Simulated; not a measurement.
## Electronic structure of C2H8AlGa in real space

```xyz
12

C    -1.3023    1.7307   -0.4096
Al   -0.5550    0.4471    0.8571
C     1.1481   -0.4300    0.5191
Ga    1.0701   -2.0401   -0.5827
H    -2.2995    1.4165   -0.7374
H    -1.4329    2.7126    0.0587
H    -0.6836    1.8654   -1.3003
H    -1.3604    0.0798    2.1811
H     1.5896   -0.7009    1.4836
H     1.7862    0.2901   -0.0061
H     1.1408   -1.9186   -2.1497
H     0.8988   -3.4526    0.0863
```

Geometry: PBE0-D4/def2-TZVP.

All numbers below come from an electronic-structure code, RKS PBE0-D4/def2-TZVPP.

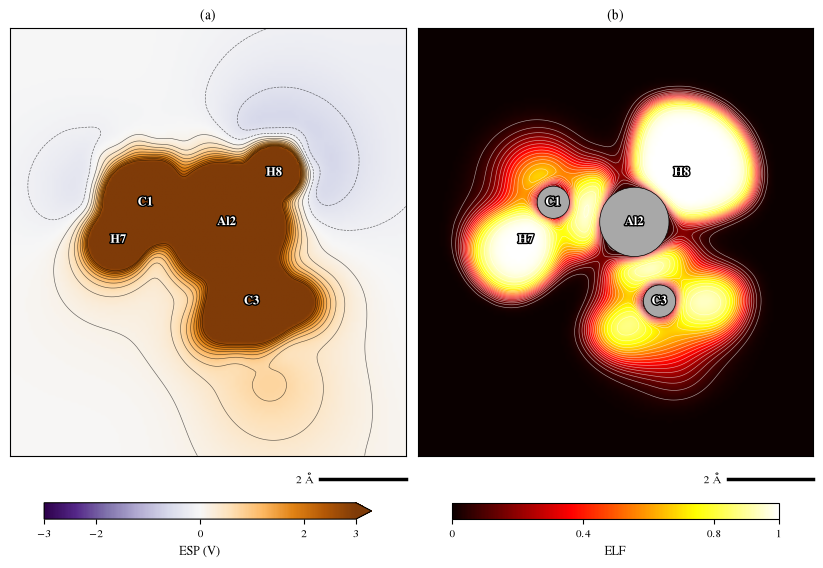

Figure 1. (a) electrostatic potential; (b) ELF on the plane of atoms C3, Al2 and H8. Grey discs cover the atomic cores in the ELF map.

> Describe what can be read from this map.

The section cuts through C, Al and H sites.
C–Al (1.95 Å): the ELF peaks at about 0.95 between the atoms (a shared but strongly polarised pair).
C–H (1.09 Å): the ELF climbs to about 1 towards the hydrogen, as it does in any bond to H: an ordinary covalent bond to hydrogen.
Al–H (1.59 Å): the ELF climbs to about 1 towards the hydrogen.
In this plane, outside the dense part of the molecule, the potential is most negative (−0.6 V) near H8.

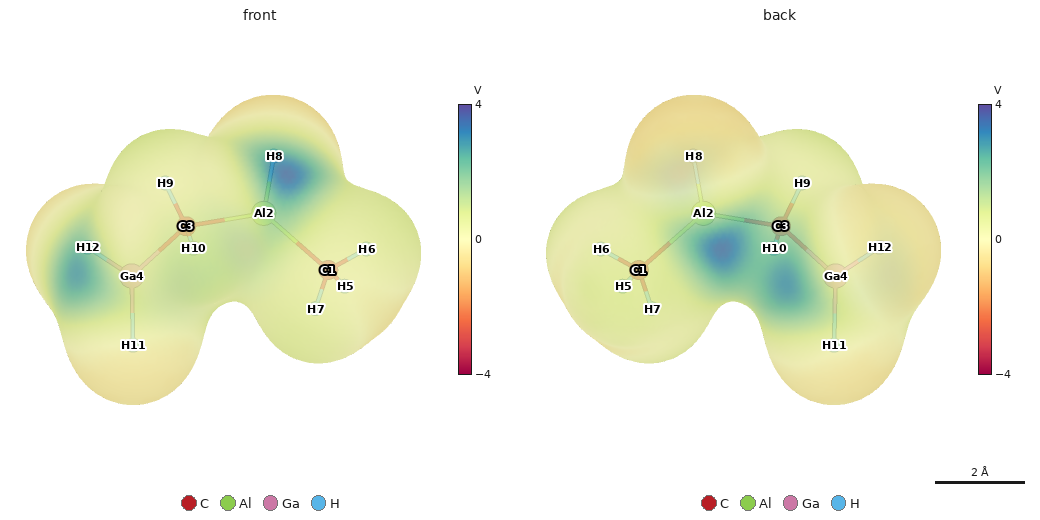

Figure 2. The electrostatic potential painted on the density surface at 0.002 e/bohr³, seen from the front and from behind; the colour scale runs from red (negative) to blue (positive).

> Which sites attract a positive test charge, and which a negative one?

A positive charge is drawn to the negative regions and a negative charge to the positive ones. The most negative region (about −0.6 V) lies over H8, the most positive (about +3.4 V) over Al2.

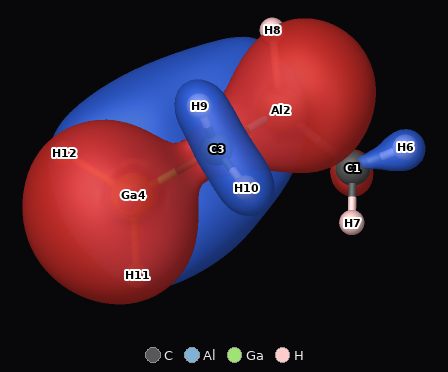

Figure 3. The LUMO at ±0.06 Å⁻³ᐟ² (blue and red are the two phases), seen at a tilt.

> Describe this orbital and give its energy.

Its weight (Hirshfeld) is mainly on Ga4 (about 55 %), Al2 (about 25 %) and C3 (about 5 %). Its energy is −1.65 eV.

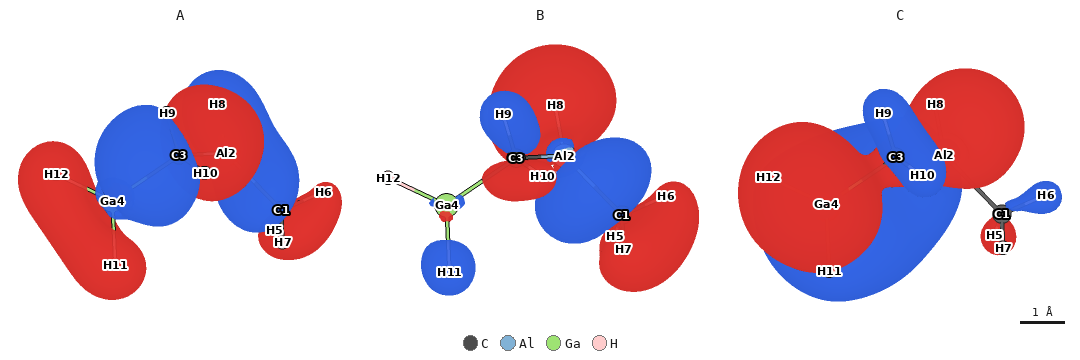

Figure 4. Three frontier orbitals at ±0.06 Å⁻³ᐟ² (blue and red are the two phases), in no order.

> Which picture is the HOMO−1, the HOMO and the LUMO?

B is the HOMO−1 (−7.96 eV). Its weight (Hirshfeld) is mainly on C1 (about 30 %), H8 (about 25 %) and Al2 (about 25 %). A is the HOMO (−7.62 eV). It lies mainly on C3 (about 40 %), Ga4 (about 15 %), Al2 (about 15 %) and C1 (about 5 %). C is the LUMO (−1.65 eV). By Hirshfeld shares it lies mainly on Ga4 (about 55 %), Al2 (about 25 %) and C3 (about 5 %).

> What is the HOMO–LUMO gap?

5.97 eV between the orbital energies.

Time and hardware: the PBE0-D4/def2-TZVPP single point behind this (12 atoms in its input) took 4.8 s of wall time on 2 threads of AMD EPYC 7R13. Command: `dft run in.yaml --threads 2 --pin off --events-out ev --progress --plain --max-ram 32768MiB --backend cpu`. The host was shared, and the program was a development build.
